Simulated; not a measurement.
**Molecular dynamics of GaSiN4H11 (part 1 of 3)**

System: GaSiN4H11.
Method: RKS PBE/def2-SVP.

It belongs to a series of runs on one base structure; here: dynamics from the highest image of the converged band. Figures and captions count atoms from 1; the log counts them from 0 in places.

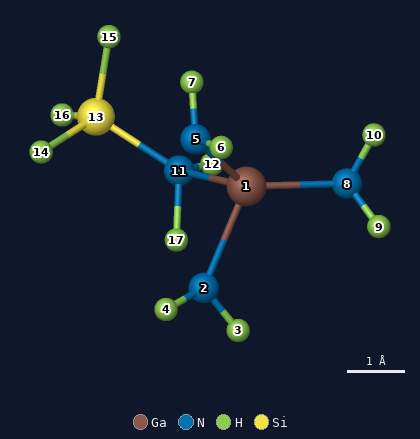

*The input geometry (ball-and-stick view, seen at a tilt; atoms are numbered from 1 in the order of the input). Sticks mark near contacts.*

### The input
```yaml
crystal:
  periodic: [false, false, false]
  atoms:
    - { symbol: Ga, position_ang: [-0.188356, 0.383234, 0.078184] }
    - { symbol: "N", position_ang: [-0.324925, -0.43615, 1.89712] }
    - { symbol: H, position_ang: [-1.127165, -1.031862, 2.13449] }
    - { symbol: H, position_ang: [0.523214, -0.84973, 2.303379] }
    - { symbol: "N", position_ang: [1.609143, 0.513284, -0.473669] }
    - { symbol: H, position_ang: [1.911796, -0.287442, -1.043734] }
    - { symbol: H, position_ang: [1.788904, 1.346325, -1.050216] }
    - { symbol: "N", position_ang: [-1.789848, 0.077111, -0.865233] }
    - { symbol: H, position_ang: [-2.067962, -0.912837, -0.881493] }
    - { symbol: H, position_ang: [-1.734656, 0.368111, -1.849729] }
    - { symbol: "N", position_ang: [-0.491649, 1.992302, 1.337104] }
    - { symbol: H, position_ang: [-1.454358, 2.343045, 1.232127] }
    - { symbol: Si, position_ang: [0.708719, 3.252979, 1.659037] }
    - { symbol: H, position_ang: [1.903784, 2.614822, 2.30549] }
    - { symbol: H, position_ang: [1.156671, 3.961441, 0.40395] }
    - { symbol: H, position_ang: [0.145214, 4.298407, 2.589738] }
    - { symbol: H, position_ang: [-0.477727, 0.911462, 2.036056] }
basis:
  gaussian: { orbitals: def2-SVP }
hamiltonian:
  xc: pbe
md:
  timestep: 0.5
  n_steps: 200
  ensemble: nve
  temperature: 300.0
  initial_velocities: maxwell_boltzmann
  seed: 10715
```

Machine: 4 threads of Intel Xeon (Granite Rapids), 32 GiB of memory available, shared host.

Launch command:
```bash
dft run input.yaml --threads 4 --pin off --max-ram 5120MiB --backend cpu --events-out ev --progress --plain --runs-dir out
```

### Output
```
Engine: dft, x86_64-unknown-linux-gnu
Functional definition: PBE
  parameter kappa = 0.804
  parameter beta = 0.06672455060314922
  exchange = pbe_x(kappa = kappa, mu = beta*pi^2/3)
  correlation = pbe_c(beta = beta)
1877 factors; their error is unknown
mean field evaluation 1: about -66335.5462 eV, gradient 1.2e2 eV
mean field evaluation 2: about -66207.7924 eV, gradient 2.3e2 eV
mean field evaluation 4: about -66362.7633 eV, gradient 2.1e1 eV
mean field evaluation 8: about -66363.5140 eV, gradient 3.1e-1 eV
mean field evaluation 16: about -66363.4084 eV, gradient 8.4e-3 eV
mean field -66363.40844480 eV, -2438.8102776124 hartree, gradient 2.3e-5 eV, S^2 0.000000; 0 other end points of the search recorded, 0 dependent functions left out
the calculation of the forces begins
reference -66363.40849556 eV, -2438.8102794780 hartree; 42, 42 occupied and 119, 119 virtual orbitals, 1877 factors
md step     0: t =     0.00 fs  T =   300.0 K  F+E_penalty+E_count = -66363.40844480 eV  E_kin = 0.581670 eV  conserved = -66362.82677480 eV  (32 SCF iters)
these checks for a lower state are left out or cut short: starts, cluster_reference, orbital_swaps, neighbouring_geometries, increment
1877 factors; their error is unknown
mean field -66363.39942924 eV, -2438.8099462970 hartree, gradient 1.8e-5 eV, S^2 0.000000; 0 other end points of the search recorded, 0 dependent functions left out
the calculation of the forces begins
reference -66363.39948001 eV, -2438.8099481626 hartree; 42, 42 occupied and 119, 119 virtual orbitals, 1877 factors
md step     1: t =     0.50 fs  T =   295.4 K  F+E_penalty+E_count = -66363.39942924 eV  E_kin = 0.572813 eV  conserved = -66362.82661623 eV  (32 SCF iters)
[... from here on the SCF iterations and repeated set-up lines of each step are left out, up to the last step ...]
md step     2: t =     1.00 fs  T =   282.8 K  F+E_penalty+E_count = -66363.37467887 eV  E_kin = 0.548403 eV  conserved = -66362.82627624 eV  (33 SCF iters)
md step     3: t =     1.50 fs  T =   264.9 K  F+E_penalty+E_count = -66363.33941312 eV  E_kin = 0.513563 eV  conserved = -66362.82584974 eV  (33 SCF iters)
md step     4: t =     2.00 fs  T =   244.9 K  F+E_penalty+E_count = -66363.30027471 eV  E_kin = 0.474838 eV  conserved = -66362.82543705 eV  (33 SCF iters)
md step     5: t =     2.50 fs  T =   226.2 K  F+E_penalty+E_count = -66363.26372945 eV  E_kin = 0.438605 eV  conserved = -66362.82512429 eV  (32 SCF iters)
md step     6: t =     3.00 fs  T =   211.3 K  F+E_penalty+E_count = -66363.23468994 eV  E_kin = 0.409722 eV  conserved = -66362.82496817 eV  (31 SCF iters)
md step     7: t =     3.50 fs  T =   201.5 K  F+E_penalty+E_count = -66363.21561357 eV  E_kin = 0.390628 eV  conserved = -66362.82498519 eV  (33 SCF iters)
md step     8: t =     4.00 fs  T =   196.6 K  F+E_penalty+E_count = -66363.20625041 eV  E_kin = 0.381104 eV  conserved = -66362.82514690 eV  (33 SCF iters)
md step     9: t =     4.50 fs  T =   195.3 K  F+E_penalty+E_count = -66363.20411149 eV  E_kin = 0.378728 eV  conserved = -66362.82538333 eV  (33 SCF iters)
md step    10: t =     5.00 fs  T =   196.0 K  F+E_penalty+E_count = -66363.20557297 eV  E_kin = 0.379971 eV  conserved = -66362.82560239 eV  (33 SCF iters)
md step    11: t =     5.50 fs  T =   196.8 K  F+E_penalty+E_count = -66363.20730646 eV  E_kin = 0.381585 eV  conserved = -66362.82572156 eV  (33 SCF iters)
md step    12: t =     6.00 fs  T =   196.9 K  F+E_penalty+E_count = -66363.20751717 eV  E_kin = 0.381806 eV  conserved = -66362.82571067 eV  (32 SCF iters)
md step    13: t =     6.50 fs  T =   196.4 K  F+E_penalty+E_count = -66363.20637522 eV  E_kin = 0.380760 eV  conserved = -66362.82561502 eV  (33 SCF iters)
md step    14: t =     7.00 fs  T =   195.9 K  F+E_penalty+E_count = -66363.20530109 eV  E_kin = 0.379763 eV  conserved = -66362.82553810 eV  (33 SCF iters)
md step    15: t =     7.50 fs  T =   195.9 K  F+E_penalty+E_count = -66363.20541215 eV  E_kin = 0.379836 eV  conserved = -66362.82557589 eV  (33 SCF iters)
md step    16: t =     8.00 fs  T =   196.2 K  F+E_penalty+E_count = -66363.20611973 eV  E_kin = 0.380378 eV  conserved = -66362.82574132 eV  (33 SCF iters)
md step    17: t =     8.50 fs  T =   195.5 K  F+E_penalty+E_count = -66363.20492747 eV  E_kin = 0.378974 eV  conserved = -66362.82595372 eV  (32 SCF iters)
md step    18: t =     9.00 fs  T =   192.1 K  F+E_penalty+E_count = -66363.19864162 eV  E_kin = 0.372551 eV  conserved = -66362.82609058 eV  (33 SCF iters)
md step    19: t =     9.50 fs  T =   185.2 K  F+E_penalty+E_count = -66363.18522957 eV  E_kin = 0.359168 eV  conserved = -66362.82606178 eV  (34 SCF iters)
md step    20: t =    10.00 fs  T =   175.0 K  F+E_penalty+E_count = -66363.16521585 eV  E_kin = 0.339365 eV  conserved = -66362.82585037 eV  (32 SCF iters)
md step    21: t =    10.50 fs  T =   163.2 K  F+E_penalty+E_count = -66363.14195565 eV  E_kin = 0.316443 eV  conserved = -66362.82551218 eV  (32 SCF iters)
md step    22: t =    11.00 fs  T =   152.5 K  F+E_penalty+E_count = -66363.12078072 eV  E_kin = 0.295633 eV  conserved = -66362.82514803 eV  (33 SCF iters)
md step    23: t =    11.50 fs  T =   145.7 K  F+E_penalty+E_count = -66363.10743628 eV  E_kin = 0.282569 eV  conserved = -66362.82486762 eV  (32 SCF iters)
md step    24: t =    12.00 fs  T =   145.2 K  F+E_penalty+E_count = -66363.10635921 eV  E_kin = 0.281600 eV  conserved = -66362.82475875 eV  (32 SCF iters)
md step    25: t =    12.50 fs  T =   151.9 K  F+E_penalty+E_count = -66363.11929953 eV  E_kin = 0.294437 eV  conserved = -66362.82486293 eV  (32 SCF iters)
md step    26: t =    13.00 fs  T =   164.8 K  F+E_penalty+E_count = -66363.14467085 eV  E_kin = 0.319507 eV  conserved = -66362.82516388 eV  (31 SCF iters)
md step    27: t =    13.50 fs  T =   181.7 K  F+E_penalty+E_count = -66363.17781571 eV  E_kin = 0.352227 eV  conserved = -66362.82558920 eV  (31 SCF iters)
md step    28: t =    14.00 fs  T =   199.1 K  F+E_penalty+E_count = -66363.21214385 eV  E_kin = 0.386115 eV  conserved = -66362.82602902 eV  (32 SCF iters)
md step    29: t =    14.50 fs  T =   213.8 K  F+E_penalty+E_count = -66363.24086810 eV  E_kin = 0.414507 eV  conserved = -66362.82636077 eV  (31 SCF iters)
md step    30: t =    15.00 fs  T =   223.0 K  F+E_penalty+E_count = -66363.25891195 eV  E_kin = 0.432426 eV  conserved = -66362.82648555 eV  (32 SCF iters)
md step    31: t =    15.50 fs  T =   225.9 K  F+E_penalty+E_count = -66363.26443004 eV  E_kin = 0.438064 eV  conserved = -66362.82636560 eV  (32 SCF iters)
md step    32: t =    16.00 fs  T =   223.5 K  F+E_penalty+E_count = -66363.25935984 eV  E_kin = 0.433308 eV  conserved = -66362.82605202 eV  (32 SCF iters)
md step    33: t =    16.50 fs  T =   218.1 K  F+E_penalty+E_count = -66363.24861304 eV  E_kin = 0.422941 eV  conserved = -66362.82567205 eV  (31 SCF iters)
md step    34: t =    17.00 fs  T =   212.9 K  F+E_penalty+E_count = -66363.23809140 eV  E_kin = 0.412715 eV  conserved = -66362.82537617 eV  (31 SCF iters)
md step    35: t =    17.50 fs  T =   210.0 K  F+E_penalty+E_count = -66363.23239917 eV  E_kin = 0.407142 eV  conserved = -66362.82525691 eV  (31 SCF iters)
md step    36: t =    18.00 fs  T =   210.5 K  F+E_penalty+E_count = -66363.23343519 eV  E_kin = 0.408129 eV  conserved = -66362.82530577 eV  (32 SCF iters)
md step    37: t =    18.50 fs  T =   214.1 K  F+E_penalty+E_count = -66363.24048699 eV  E_kin = 0.415045 eV  conserved = -66362.82544153 eV  (33 SCF iters)
md step    38: t =    19.00 fs  T =   219.6 K  F+E_penalty+E_count = -66363.25144974 eV  E_kin = 0.425878 eV  conserved = -66362.82557224 eV  (32 SCF iters)
md step    39: t =    19.50 fs  T =   226.2 K  F+E_penalty+E_count = -66363.26423844 eV  E_kin = 0.438594 eV  conserved = -66362.82564431 eV  (32 SCF iters)
md step    40: t =    20.00 fs  T =   233.1 K  F+E_penalty+E_count = -66363.27765072 eV  E_kin = 0.451999 eV  conserved = -66362.82565190 eV  (32 SCF iters)
md step    41: t =    20.50 fs  T =   240.3 K  F+E_penalty+E_count = -66363.29149745 eV  E_kin = 0.465877 eV  conserved = -66362.82562091 eV  (32 SCF iters)
md step    42: t =    21.00 fs  T =   247.9 K  F+E_penalty+E_count = -66363.30621092 eV  E_kin = 0.480621 eV  conserved = -66362.82559000 eV  (32 SCF iters)
md step    43: t =    21.50 fs  T =   256.1 K  F+E_penalty+E_count = -66363.32223146 eV  E_kin = 0.496635 eV  conserved = -66362.82559623 eV  (31 SCF iters)
md step    44: t =    22.00 fs  T =   265.0 K  F+E_penalty+E_count = -66363.33941585 eV  E_kin = 0.513751 eV  conserved = -66362.82566443 eV  (31 SCF iters)
md step    45: t =    22.50 fs  T =   273.8 K  F+E_penalty+E_count = -66363.35664211 eV  E_kin = 0.530841 eV  conserved = -66362.82580089 eV  (31 SCF iters)
md step    46: t =    23.00 fs  T =   281.5 K  F+E_penalty+E_count = -66363.37173234 eV  E_kin = 0.545745 eV  conserved = -66362.82598774 eV  (31 SCF iters)
md step    47: t =    23.50 fs  T =   286.6 K  F+E_penalty+E_count = -66363.38177677 eV  E_kin = 0.555599 eV  conserved = -66362.82617731 eV  (32 SCF iters)
md step    48: t =    24.00 fs  T =   287.6 K  F+E_penalty+E_count = -66363.38389083 eV  E_kin = 0.557589 eV  conserved = -66362.82630162 eV  (32 SCF iters)
md step    49: t =    24.50 fs  T =   283.7 K  F+E_penalty+E_count = -66363.37629389 eV  E_kin = 0.550006 eV  conserved = -66362.82628785 eV  (32 SCF iters)
md step    50: t =    25.00 fs  T =   275.1 K  F+E_penalty+E_count = -66363.35942677 eV  E_kin = 0.533336 eV  conserved = -66362.82609122 eV  (32 SCF iters)
md step    51: t =    25.50 fs  T =   263.5 K  F+E_penalty+E_count = -66363.33659344 eV  E_kin = 0.510863 eV  conserved = -66362.82573054 eV  (32 SCF iters)
md step    52: t =    26.00 fs  T =   251.8 K  F+E_penalty+E_count = -66363.31357862 eV  E_kin = 0.488271 eV  conserved = -66362.82530792 eV  (33 SCF iters)
md step    53: t =    26.50 fs  T =   243.5 K  F+E_penalty+E_count = -66363.29702823 eV  E_kin = 0.472053 eV  conserved = -66362.82497567 eV  (32 SCF iters)
md step    54: t =    27.00 fs  T =   241.0 K  F+E_penalty+E_count = -66363.29211369 eV  E_kin = 0.467252 eV  conserved = -66362.82486169 eV  (31 SCF iters)
md step    55: t =    27.50 fs  T =   245.3 K  F+E_penalty+E_count = -66363.30058851 eV  E_kin = 0.475585 eV  conserved = -66362.82500383 eV  (32 SCF iters)
md step    56: t =    28.00 fs  T =   255.2 K  F+E_penalty+E_count = -66363.32021102 eV  E_kin = 0.494870 eV  conserved = -66362.82534087 eV  (32 SCF iters)
md step    57: t =    28.50 fs  T =   268.2 K  F+E_penalty+E_count = -66363.34568563 eV  E_kin = 0.519930 eV  conserved = -66362.82575528 eV  (31 SCF iters)
md step    58: t =    29.00 fs  T =   280.8 K  F+E_penalty+E_count = -66363.37048191 eV  E_kin = 0.544353 eV  conserved = -66362.82612866 eV  (32 SCF iters)
md step    59: t =    29.50 fs  T =   290.0 K  F+E_penalty+E_count = -66363.38868121 eV  E_kin = 0.562301 eV  conserved = -66362.82638014 eV  (32 SCF iters)
md step    60: t =    30.00 fs  T =   293.9 K  F+E_penalty+E_count = -66363.39627313 eV  E_kin = 0.569799 eV  conserved = -66362.82647405 eV  (32 SCF iters)
md step    61: t =    30.50 fs  T =   291.6 K  F+E_penalty+E_count = -66363.39172589 eV  E_kin = 0.565309 eV  conserved = -66362.82641739 eV  (32 SCF iters)
md step    62: t =    31.00 fs  T =   283.5 K  F+E_penalty+E_count = -66363.37588897 eV  E_kin = 0.549642 eV  conserved = -66362.82624693 eV  (32 SCF iters)
md step    63: t =    31.50 fs  T =   271.0 K  F+E_penalty+E_count = -66363.35141922 eV  E_kin = 0.525405 eV  conserved = -66362.82601455 eV  (32 SCF iters)
md step    64: t =    32.00 fs  T =   255.9 K  F+E_penalty+E_count = -66363.32195530 eV  E_kin = 0.496181 eV  conserved = -66362.82577428 eV  (31 SCF iters)
md step    65: t =    32.50 fs  T =   240.2 K  F+E_penalty+E_count = -66363.29125198 eV  E_kin = 0.465679 eV  conserved = -66362.82557276 eV  (31 SCF iters)
md step    66: t =    33.00 fs  T =   225.4 K  F+E_penalty+E_count = -66363.26245509 eV  E_kin = 0.437016 eV  conserved = -66362.82543922 eV  (32 SCF iters)
md step    67: t =    33.50 fs  T =   212.6 K  F+E_penalty+E_count = -66363.23767912 eV  E_kin = 0.412305 eV  conserved = -66362.82537403 eV  (33 SCF iters)
md step    68: t =    34.00 fs  T =   202.5 K  F+E_penalty+E_count = -66363.21801232 eV  E_kin = 0.392662 eV  conserved = -66362.82535051 eV  (33 SCF iters)
md step    69: t =    34.50 fs  T =   195.3 K  F+E_penalty+E_count = -66363.20392389 eV  E_kin = 0.378594 eV  conserved = -66362.82533013 eV  (32 SCF iters)
md step    70: t =    35.00 fs  T =   191.1 K  F+E_penalty+E_count = -66363.19582652 eV  E_kin = 0.370535 eV  conserved = -66362.82529137 eV  (32 SCF iters)
md step    71: t =    35.50 fs  T =   190.4 K  F+E_penalty+E_count = -66363.19436012 eV  E_kin = 0.369107 eV  conserved = -66362.82525359 eV  (32 SCF iters)
md step    72: t =    36.00 fs  T =   193.3 K  F+E_penalty+E_count = -66363.20006529 eV  E_kin = 0.374795 eV  conserved = -66362.82527024 eV  (32 SCF iters)
md step    73: t =    36.50 fs  T =   199.7 K  F+E_penalty+E_count = -66363.21258299 eV  E_kin = 0.387198 eV  conserved = -66362.82538503 eV  (32 SCF iters)
md step    74: t =    37.00 fs  T =   208.6 K  F+E_penalty+E_count = -66363.23002465 eV  E_kin = 0.404437 eV  conserved = -66362.82558733 eV  (33 SCF iters)
md step    75: t =    37.50 fs  T =   218.3 K  F+E_penalty+E_count = -66363.24915136 eV  E_kin = 0.423340 eV  conserved = -66362.82581093 eV  (33 SCF iters)
md step    76: t =    38.00 fs  T =   227.1 K  F+E_penalty+E_count = -66363.26638386 eV  E_kin = 0.440407 eV  conserved = -66362.82597719 eV  (32 SCF iters)
md step    77: t =    38.50 fs  T =   233.6 K  F+E_penalty+E_count = -66363.27901902 eV  E_kin = 0.452978 eV  conserved = -66362.82604100 eV  (32 SCF iters)
md step    78: t =    39.00 fs  T =   237.2 K  F+E_penalty+E_count = -66363.28595901 eV  E_kin = 0.459954 eV  conserved = -66362.82600467 eV  (32 SCF iters)
md step    79: t =    39.50 fs  T =   238.2 K  F+E_penalty+E_count = -66363.28771888 eV  E_kin = 0.461817 eV  conserved = -66362.82590181 eV  (32 SCF iters)
md step    80: t =    40.00 fs  T =   237.3 K  F+E_penalty+E_count = -66363.28595051 eV  E_kin = 0.460182 eV  conserved = -66362.82576804 eV  (32 SCF iters)
md step    81: t =    40.50 fs  T =   235.8 K  F+E_penalty+E_count = -66363.28287892 eV  E_kin = 0.457249 eV  conserved = -66362.82562974 eV  (33 SCF iters)
md step    82: t =    41.00 fs  T =   234.9 K  F+E_penalty+E_count = -66363.28085915 eV  E_kin = 0.455356 eV  conserved = -66362.82550307 eV  (33 SCF iters)
md step    83: t =    41.50 fs  T =   235.5 K  F+E_penalty+E_count = -66363.28205868 eV  E_kin = 0.456653 eV  conserved = -66362.82540555 eV  (31 SCF iters)
md step    84: t =    42.00 fs  T =   238.7 K  F+E_penalty+E_count = -66363.28814517 eV  E_kin = 0.462786 eV  conserved = -66362.82535889 eV  (31 SCF iters)
md step    85: t =    42.50 fs  T =   244.8 K  F+E_penalty+E_count = -66363.29993440 eV  E_kin = 0.474550 eV  conserved = -66362.82538477 eV  (31 SCF iters)
md step    86: t =    43.00 fs  T =   253.5 K  F+E_penalty+E_count = -66363.31708282 eV  E_kin = 0.491594 eV  conserved = -66362.82548921 eV  (31 SCF iters)
md step    87: t =    43.50 fs  T =   264.3 K  F+E_penalty+E_count = -66363.33802743 eV  E_kin = 0.512377 eV  conserved = -66362.82565085 eV  (31 SCF iters)
md step    88: t =    44.00 fs  T =   275.7 K  F+E_penalty+E_count = -66363.36033064 eV  E_kin = 0.534506 eV  conserved = -66362.82582498 eV  (31 SCF iters)
md step    89: t =    44.50 fs  T =   286.5 K  F+E_penalty+E_count = -66363.38136722 eV  E_kin = 0.555404 eV  conserved = -66362.82596280 eV  (31 SCF iters)
md step    90: t =    45.00 fs  T =   295.5 K  F+E_penalty+E_count = -66363.39902717 eV  E_kin = 0.572984 eV  conserved = -66362.82604341 eV  (32 SCF iters)
md step    91: t =    45.50 fs  T =   302.2 K  F+E_penalty+E_count = -66363.41200198 eV  E_kin = 0.585916 eV  conserved = -66362.82608585 eV  (32 SCF iters)
md step    92: t =    46.00 fs  T =   306.0 K  F+E_penalty+E_count = -66363.41951045 eV  E_kin = 0.593387 eV  conserved = -66362.82612395 eV  (31 SCF iters)
md step    93: t =    46.50 fs  T =   306.7 K  F+E_penalty+E_count = -66363.42083004 eV  E_kin = 0.594667 eV  conserved = -66362.82616275 eV  (31 SCF iters)
md step    94: t =    47.00 fs  T =   303.8 K  F+E_penalty+E_count = -66363.41524168 eV  E_kin = 0.589077 eV  conserved = -66362.82616434 eV  (31 SCF iters)
md step    95: t =    47.50 fs  T =   297.4 K  F+E_penalty+E_count = -66363.40261479 eV  E_kin = 0.576541 eV  conserved = -66362.82607382 eV  (31 SCF iters)
md step    96: t =    48.00 fs  T =   288.0 K  F+E_penalty+E_count = -66363.38421675 eV  E_kin = 0.558345 eV  conserved = -66362.82587193 eV  (31 SCF iters)
md step    97: t =    48.50 fs  T =   277.2 K  F+E_penalty+E_count = -66363.36300953 eV  E_kin = 0.537409 eV  conserved = -66362.82560081 eV  (32 SCF iters)
md step    98: t =    49.00 fs  T =   267.0 K  F+E_penalty+E_count = -66363.34304540 eV  E_kin = 0.517701 eV  conserved = -66362.82534407 eV  (32 SCF iters)
md step    99: t =    49.50 fs  T =   259.4 K  F+E_penalty+E_count = -66363.32821418 eV  E_kin = 0.503030 eV  conserved = -66362.82518371 eV  (31 SCF iters)
md step   100: t =    50.00 fs  T =   255.7 K  F+E_penalty+E_count = -66363.32099379 eV  E_kin = 0.495834 eV  conserved = -66362.82515957 eV  (31 SCF iters)
md step   101: t =    50.50 fs  T =   256.1 K  F+E_penalty+E_count = -66363.32180576 eV  E_kin = 0.496547 eV  conserved = -66362.82525918 eV  (31 SCF iters)
md step   102: t =    51.00 fs  T =   259.8 K  F+E_penalty+E_count = -66363.32915600 eV  E_kin = 0.503721 eV  conserved = -66362.82543527 eV  (32 SCF iters)
md step   103: t =    51.50 fs  T =   265.5 K  F+E_penalty+E_count = -66363.34031807 eV  E_kin = 0.514684 eV  conserved = -66362.82563439 eV  (31 SCF iters)
md step   104: t =    52.00 fs  T =   271.5 K  F+E_penalty+E_count = -66363.35214754 eV  E_kin = 0.526332 eV  conserved = -66362.82581569 eV  (32 SCF iters)
md step   105: t =    52.50 fs  T =   276.3 K  F+E_penalty+E_count = -66363.36174171 eV  E_kin = 0.535789 eV  conserved = -66362.82595316 eV  (32 SCF iters)
md step   106: t =    53.00 fs  T =   279.0 K  F+E_penalty+E_count = -66363.36688981 eV  E_kin = 0.540861 eV  conserved = -66362.82602888 eV  (31 SCF iters)
```

Cost: the PBE/def2-SVP dynamics run behind this (17 atoms in its input) took 4 min on 4 threads of Intel Xeon 6975P-C (Granite Rapids). The machine was shared with other jobs. The program was a development build.
